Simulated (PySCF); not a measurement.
**Energy and gradient calculation, with input and output: C$_{2}$H$_{8}$OSSi (part 2 of 2)**

C$_{2}$H$_{8}$OSSi, SMILES [SiH3]OCCS; MP2/def2-SVPD, RHF (PySCF 2.14.0). The geometry comes from this level: PBE0-D4/def2-TZVP.

Geometry of the input (Å):
```
Si -1.8777  -0.3417  1.3914
O  -0.6293  -0.7058  0.3843
C  0.3051  0.2599  -0.0486
C  1.3111  -0.4141  -0.9541
S  2.5947  0.7187  -1.5288
H  -1.3730  0.1880  2.6886
H  -2.7610  0.6912  0.7814
H  -2.6258  -1.6015  1.6029
H  0.8246  0.7134  0.8046
H  -0.2029  1.0671  -0.5937
H  0.8112  -0.8876  -1.7999
H  1.8372  -1.1966  -0.4032
H  1.8062  1.4744  -2.3102
```

Figures and captions count atoms from 1; PySCF's output counts them from 0.

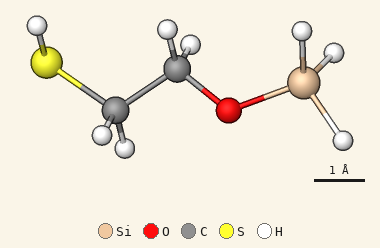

Figure 1. The structure as given in the input (ball-and-stick view, seen at a tilt).

### Output, continued
```
MO #122 energy= 1.28584992097525   occ= 0
MO #123 energy= 1.29949221645919   occ= 0
MO #124 energy= 1.32848409232348   occ= 0
MO #125 energy= 1.35478384620884   occ= 0
MO #126 energy= 1.36851452009691   occ= 0
MO #127 energy= 1.3813088762395    occ= 0
MO #128 energy= 1.38353416679807   occ= 0
MO #129 energy= 1.40729943780932   occ= 0
MO #130 energy= 1.45662829050703   occ= 0
MO #131 energy= 1.52389722077373   occ= 0
MO #132 energy= 1.54218016807313   occ= 0
MO #133 energy= 1.59219119243196   occ= 0
MO #134 energy= 1.60572390740544   occ= 0
MO #135 energy= 1.6913923965654    occ= 0
MO #136 energy= 1.79325344812469   occ= 0
MO #137 energy= 1.8133833773853    occ= 0
MO #138 energy= 1.84921359775658   occ= 0
MO #139 energy= 1.87547499684754   occ= 0
MO #140 energy= 1.89505059079007   occ= 0
MO #141 energy= 1.92088397873664   occ= 0
MO #142 energy= 1.98972404094134   occ= 0
MO #143 energy= 2.01064988584732   occ= 0
MO #144 energy= 2.02812278541452   occ= 0
MO #145 energy= 2.04380920873426   occ= 0
MO #146 energy= 2.06921127740989   occ= 0
MO #147 energy= 2.10050409545289   occ= 0
MO #148 energy= 2.12863116078468   occ= 0
MO #149 energy= 2.15160801965646   occ= 0
MO #150 energy= 2.1757420131391    occ= 0
MO #151 energy= 2.21568678296781   occ= 0
MO #152 energy= 2.23723919184963   occ= 0
MO #153 energy= 2.25552753094962   occ= 0
MO #154 energy= 2.31234753655099   occ= 0
MO #155 energy= 2.32678547725113   occ= 0
MO #156 energy= 2.353562363707     occ= 0
MO #157 energy= 2.37121018919421   occ= 0
MO #158 energy= 2.40290058820042   occ= 0
MO #159 energy= 2.47800658803387   occ= 0
MO #160 energy= 2.49054615218918   occ= 0
MO #161 energy= 2.51604056767887   occ= 0
MO #162 energy= 2.55896232074231   occ= 0
MO #163 energy= 2.58230230989008   occ= 0
MO #164 energy= 2.61902021201221   occ= 0
MO #165 energy= 2.65590619742835   occ= 0
MO #166 energy= 2.79948283615885   occ= 0
MO #167 energy= 2.851503568484     occ= 0
MO #168 energy= 2.89906087394316   occ= 0
MO #169 energy= 2.93535487426908   occ= 0
MO #170 energy= 3.18189683070474   occ= 0
MO #171 energy= 3.22792714406625   occ= 0
MO #172 energy= 3.31684126889916   occ= 0
MO #173 energy= 3.37618249915642   occ= 0
MO #174 energy= 3.41192289126279   occ= 0
MO #175 energy= 3.42577837192839   occ= 0
MO #176 energy= 3.55281131538511   occ= 0
MO #177 energy= 3.62888881104332   occ= 0
MO #178 energy= 3.92693109996089   occ= 0
 ** Mulliken pop on meta-lowdin orthogonal AOs  **
 ** Mulliken pop  **
pop of  0 Si 1s           1.99999
pop of  0 Si 2s           1.99992
pop of  0 Si 3s           0.96146
pop of  0 Si 4s           0.00533
pop of  0 Si 5s           0.00045
pop of  0 Si 2px          1.99997
pop of  0 Si 2py          1.99997
pop of  0 Si 2pz          1.99997
pop of  0 Si 3px          0.58414
pop of  0 Si 3py          0.77711
pop of  0 Si 3pz          0.65593
pop of  0 Si 4px          0.00793
pop of  0 Si 4py          0.00791
pop of  0 Si 4pz          0.00830
pop of  0 Si 3dxy         0.01287
pop of  0 Si 3dyz         0.00706
pop of  0 Si 3dz^2        0.01276
pop of  0 Si 3dxz         0.01009
pop of  0 Si 3dx2-y2      0.00626
pop of  0 Si 4dxy         0.00196
pop of  0 Si 4dyz         0.00079
pop of  0 Si 4dz^2        0.00132
pop of  0 Si 4dxz         0.00151
pop of  0 Si 4dx2-y2      0.00067
pop of  1 O 1s            1.99998
pop of  1 O 2s            1.60035
pop of  1 O 3s            0.00287
pop of  1 O 4s            0.00246
pop of  1 O 2px           1.58358
pop of  1 O 2py           1.69055
pop of  1 O 2pz           1.77579
pop of  1 O 3px           0.00373
pop of  1 O 3py           0.00525
pop of  1 O 3pz           0.00583
pop of  1 O 4px           0.00297
pop of  1 O 4py           0.00316
pop of  1 O 4pz           0.00428
pop of  1 O 3dxy          0.00262
pop of  1 O 3dyz          0.00205
pop of  1 O 3dz^2         0.00158
pop of  1 O 3dxz          0.00187
pop of  1 O 3dx2-y2       0.00145
pop of  1 O 4dxy          0.00048
pop of  1 O 4dyz          0.00070
pop of  1 O 4dz^2         0.00069
pop of  1 O 4dxz          0.00071
pop of  1 O 4dx2-y2       0.00048
pop of  2 C 1s            1.99997
pop of  2 C 2s            0.96644
pop of  2 C 3s            0.00352
pop of  2 C 4s            0.00113
pop of  2 C 2px           0.92311
pop of  2 C 2py           0.92625
pop of  2 C 2pz           1.04466
pop of  2 C 3px           0.00335
pop of  2 C 3py           0.00460
pop of  2 C 3pz           0.00326
pop of  2 C 3dxy          0.00407
pop of  2 C 3dyz          0.00302
pop of  2 C 3dz^2         0.00124
pop of  2 C 3dxz          0.00288
pop of  2 C 3dx2-y2       0.00210
pop of  2 C 4dxy          0.00139
pop of  2 C 4dyz          0.00073
pop of  2 C 4dz^2         0.00095
pop of  2 C 4dxz          0.00150
pop of  2 C 4dx2-y2       0.00088
pop of  3 C 1s            1.99997
pop of  3 C 2s            1.01953
pop of  3 C 3s            0.00314
pop of  3 C 4s            0.00127
pop of  3 C 2px           1.01513
pop of  3 C 2py           1.04388
pop of  3 C 2pz           1.08275
pop of  3 C 3px           0.00198
pop of  3 C 3py           0.00218
pop of  3 C 3pz           0.00201
pop of  3 C 3dxy          0.00380
pop of  3 C 3dyz          0.00209
pop of  3 C 3dz^2         0.00129
pop of  3 C 3dxz          0.00233
pop of  3 C 3dx2-y2       0.00061
pop of  3 C 4dxy          0.00091
pop of  3 C 4dyz          0.00123
pop of  3 C 4dz^2         0.00073
pop of  3 C 4dxz          0.00083
pop of  3 C 4dx2-y2       0.00101
pop of  4 S 1s            1.99999
pop of  4 S 2s            1.99998
pop of  4 S 3s            1.68657
pop of  4 S 4s            0.00374
pop of  4 S 5s            0.00058
pop of  4 S 2px           1.99997
pop of  4 S 2py           1.99997
pop of  4 S 2pz           1.99998
pop of  4 S 3px           1.40439
pop of  4 S 3py           1.32824
pop of  4 S 3pz           1.59143
pop of  4 S 4px           0.00173
pop of  4 S 4py           0.00639
pop of  4 S 4pz           0.00562
pop of  4 S 5px           0.00032
pop of  4 S 5py           0.00058
pop of  4 S 5pz           0.00057
pop of  4 S 3dxy          0.01248
pop of  4 S 3dyz          0.00520
pop of  4 S 3dz^2         0.00283
pop of  4 S 3dxz          0.00720
pop of  4 S 3dx2-y2       0.00229
pop of  4 S 4dxy          0.00029
pop of  4 S 4dyz          0.00058
pop of  4 S 4dz^2         0.00046
pop of  4 S 4dxz          0.00042
pop of  4 S 4dx2-y2       0.00083
pop of  5 H 1s            1.15748
pop of  5 H 2s            0.00285
pop of  5 H 2px           0.00113
pop of  5 H 2py           0.00102
pop of  5 H 2pz           0.00350
pop of  5 H 3px           0.00071
pop of  5 H 3py           0.00095
pop of  5 H 3pz           0.00109
pop of  6 H 1s            1.15874
pop of  6 H 2s            0.00282
pop of  6 H 2px           0.00198
pop of  6 H 2py           0.00233
pop of  6 H 2pz           0.00131
pop of  6 H 3px           0.00100
pop of  6 H 3py           0.00102
pop of  6 H 3pz           0.00073
pop of  7 H 1s            1.13532
pop of  7 H 2s            0.00290
pop of  7 H 2px           0.00140
pop of  7 H 2py           0.00366
pop of  7 H 2pz           0.00071
pop of  7 H 3px           0.00112
pop of  7 H 3py           0.00082
pop of  7 H 3pz           0.00101
pop of  8 H 1s            0.91571
pop of  8 H 2s            0.00711
pop of  8 H 2px           0.00116
pop of  8 H 2py           0.00092
pop of  8 H 2pz           0.00148
pop of  8 H 3px           0.00080
pop of  8 H 3py           0.00083
pop of  8 H 3pz           0.00051
pop of  9 H 1s            0.92532
pop of  9 H 2s            0.00663
pop of  9 H 2px           0.00091
pop of  9 H 2py           0.00151
pop of  9 H 2pz           0.00085
pop of  9 H 3px           0.00053
pop of  9 H 3py           0.00072
pop of  9 H 3pz           0.00078
pop of  10 H 1s           0.89005
pop of  10 H 2s           0.00748
pop of  10 H 2px          0.00082
pop of  10 H 2py          0.00087
pop of  10 H 2pz          0.00142
pop of  10 H 3px          0.00088
pop of  10 H 3py          0.00056
pop of  10 H 3pz          0.00059
pop of  11 H 1s           0.88496
pop of  11 H 2s           0.00758
pop of  11 H 2px          0.00070
pop of  11 H 2py          0.00146
pop of  11 H 2pz          0.00067
pop of  11 H 3px          0.00105
pop of  11 H 3py          0.00032
pop of  11 H 3pz          0.00072
pop of  12 H 1s           0.92524
pop of  12 H 2s           0.01088
pop of  12 H 2px          0.00138
pop of  12 H 2py          0.00286
pop of  12 H 2pz          0.00358
pop of  12 H 3px          0.00180
pop of  12 H 3py          0.00064
pop of  12 H 3pz          0.00063
 ** Mulliken atomic charges  **
charge of    0Si =      0.93633
charge of    1O =     -0.69345
charge of    2C =      0.10495
charge of    3C =     -0.18666
charge of    4S =     -0.06265
charge of    5H =     -0.16875
charge of    6H =     -0.16991
charge of    7H =     -0.14694
charge of    8H =      0.07149
charge of    9H =      0.06275
charge of   10H =      0.09733
charge of   11H =      0.10253
charge of   12H =      0.05298
Dipole moment(X, Y, Z, Debye): -1.14729,  0.49929,  0.04261
```

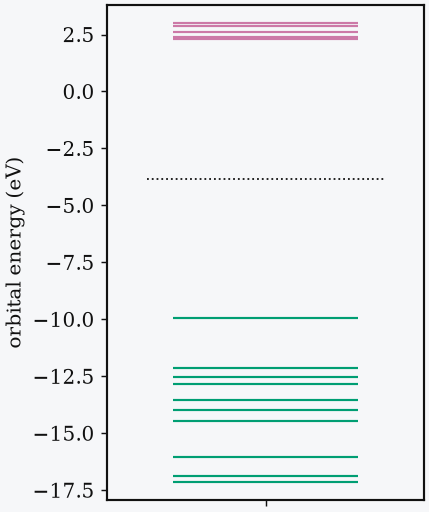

Figure 2. Orbital energies near the frontier (SCF reference); the dotted line parts filled from empty levels, and levels within 0.02 eV of each other stand side by side. Highest filled −9.94 eV, lowest empty 2.29 eV, 12.23 eV apart.

### Key numbers

```json
{"quantity": "outcome", "value": "converged"}
{"quantity": "total energy", "value": "−842.165579 hartree"}
{"quantity": "SCF energy", "value": "−841.426942 hartree"}
{"quantity": "correlation energy", "value": "−0.738636 hartree"}
{"quantity": "basis functions", "value": "178"}
{"quantity": "largest force", "value": "1.416 eV/Å"}
{"quantity": "HOMO of the SCF reference", "value": "−9.94 eV"}
{"quantity": "LUMO of the SCF reference", "value": "2.29 eV"}
{"quantity": "hardware", "value": "1 thread of Intel Xeon @ 2.50GHz (Skylake/Cascade Lake), 189 GiB of memory available, shared host"}
{"quantity": "wall time", "value": "5 min"}
{"quantity": "peak memory", "value": "1.9 GiB"}
```
